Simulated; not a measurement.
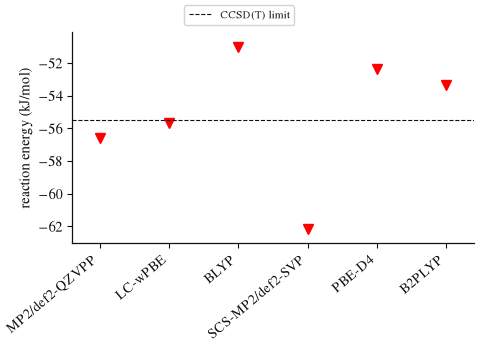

Electronic reaction energy of C₂H₇AlO ([CH3][Al]([CH3])[OH]) + BBr₂F (FB(Br)Br) → C₂H₆AlF ([CH3][Al]([CH3])[F]) + BHOBr₂ (OB(Br)Br) (SMILES in brackets) at several levels (functionals in def2-TZVPP unless a basis is named), isolated molecules at PBE0-D4 triple-zeta geometries, minima by their frequencies, no zero-point or thermal terms. The line is frozen-core CCSD(T) at the basis limit (MP2 extrapolated from triple and quadruple zeta, plus CCSD(T) less MP2 in a smaller set). B2PLYP holds a correlation term that converges slowly with the basis, so part of the distance to the limit is basis error. No dispersion term is added to LC-wPBE, BLYP and B2PLYP. The distance of MP2/def2-QZVPP and SCS-MP2/def2-SVP to the limit includes basis error.

Q: Which level comes closest to the line (CCSD(T) limit), and which misses most?

A: Closest LC-wPBE (−55.6 kJ/mol), against −55.5 kJ/mol; farthest SCS-MP2/def2-SVP (−62.2 kJ/mol).

Q: Give the values.

A:
```tsv
level	kJ/mol	less CCSD(T) limit
MP2/def2-QZVPP	−56.6	−1.1
LC-wPBE	−55.6	−0.1
BLYP	−51.0	4.5
SCS-MP2/def2-SVP	−62.2	−6.6
PBE-D4	−52.3	3.2
B2PLYP	−53.4	2.1
CCSD(T) limit	−55.5	0.0
```

Known limits of this run: no scalar relativity up to krypton; outer-core shells are correlated without core-valence functions, which makes the correlated values less sure.
